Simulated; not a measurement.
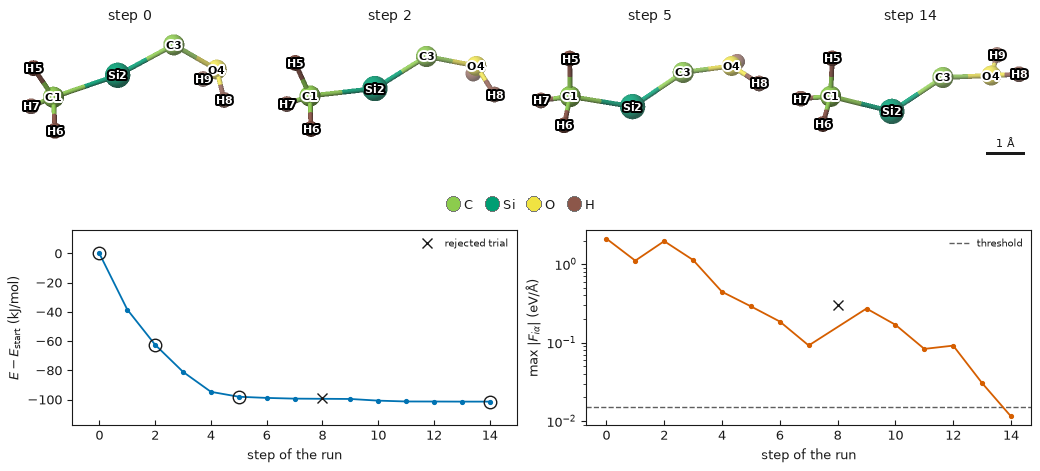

Frames of a relaxation of C2H5OSi (charge +1), marked on the history of the run. The picture is a ball-and-stick view, seen at a tilt.

The run was meant to prepare an end point of a later path (inversion) calculation, from a guessed geometry; whether the relaxed structure still is that end point isn't judged here.

Computed with RKS PBE0/def2-SVP. Settings: no spin polarisation; force threshold 0.015 eV/Å; at most 40 steps.

Q: Describe the path.

A: Si2 moves most after the best rigid fit: 1.02 Å. By element the largest moves are Si 1.02 Å, C 0.95 Å, H 0.80 Å, O 0.22 Å. Among the contacts that change: C3–O4 1.509 → 1.387 Å, Si2–C3 1.727 → 1.648 Å, C1–Si2 1.867 → 1.859 Å, C1–H5 1.093 → 1.099 Å. Bond angles that change, for instance: C1–Si2–C3 169.4° → 131.7°, Si2–C3–O4 122.2° → 147.0°, C3–O4–H8 105.2° → 117.6°. After 13 accepted moves (14 points after the start) the energy has fallen by 101.4 kJ/mol. The largest force component goes from 2.1 to 0.011 eV/Å. The line search rejected the trial step at point 8 of the run, counted from 0. From step 0 to 2: Si and C atoms move most (0.38 Å), energy −62.5 kJ/mol. From step 2 to 5: Si2 moves most (0.51 Å), energy −35.6 kJ/mol. From step 5 to 14: O4 moves most (0.28 Å), energy −3.34 kJ/mol.

```tsv
step	E − E(0), kJ/mol	largest force component, eV/Å	note
0	0.00	2.1123	
1	-38.35	1.1069	
2	-62.47	1.9620	
3	-80.99	1.1287	
4	-94.67	0.4443	
5	-98.03	0.2897	
6	-98.83	0.1856	
7	-99.32	0.0920	
8	-98.72	0.3023	rejected
9	-99.55	0.2717	
10	-100.70	0.1688	
11	-101.27	0.0831	
12	-101.30	0.0915	
13	-101.36	0.0305	
14	-101.37	0.0115
```

The PBE0/def2-SVP relaxation behind this (9 atoms in its input) took 40 s of wall time on one thread of Arm Neoverse V2. The command was `dft run input.yaml --threads 1 --pin off --max-ram 2048MiB --backend cpu --events-out ev --progress --plain --runs-dir out`. The host was shared, and the program was a development build.
